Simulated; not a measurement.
```yaml
crystal:
  periodic: [false, false, false]
  atoms:
    - {symbol: S, position_ang: [-1.244100, -1.036700, 0.837800]}
    - {symbol: B, position_ang: [-0.479300, -0.028700, -0.335900]}
    - {symbol: S, position_ang: [1.196700, 0.566200, -0.107200]}
    - {symbol: H, position_ang: [-1.280000, 0.222200, -1.230600]}
    - {symbol: H, position_ang: [1.362200, 0.101000, 1.044800]}
basis:
  gaussian: {orbitals: "def2-TZVPPD.json"}
total_charge: -1
hamiltonian: {xc: pbe, dispersion: d4}
output: {forces: true}
```

Geometry: atoms displaced at random (about 0.13 Å) from a stationary point of GFN2-xTB.

Describe the molecule in this file.

It has 5 atoms: 1 boron, 2 hydrogen and 2 sulfur (BH₂S₂⁻). SMILES: `[S-]BS`. Among its groups: B–H bond. Coordination: 1 B trigonal planar; 1 S bent.

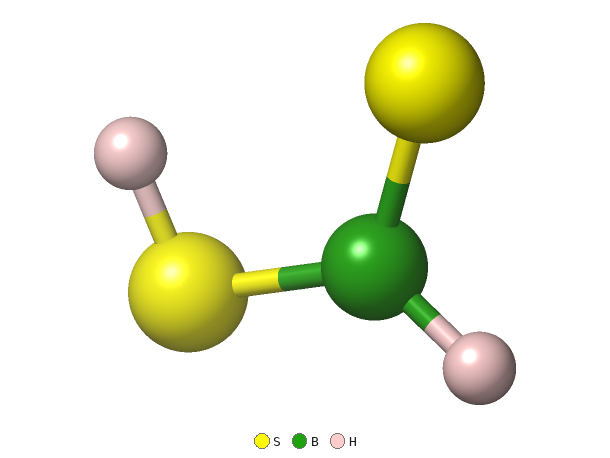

The picture comes from a calculation with the program.

Cost: the PBE-D4/def2-TZVPPD run behind this (5 atoms in its input) took 1 s (wall time) on 4 threads (processor not recorded). The program was a development build.
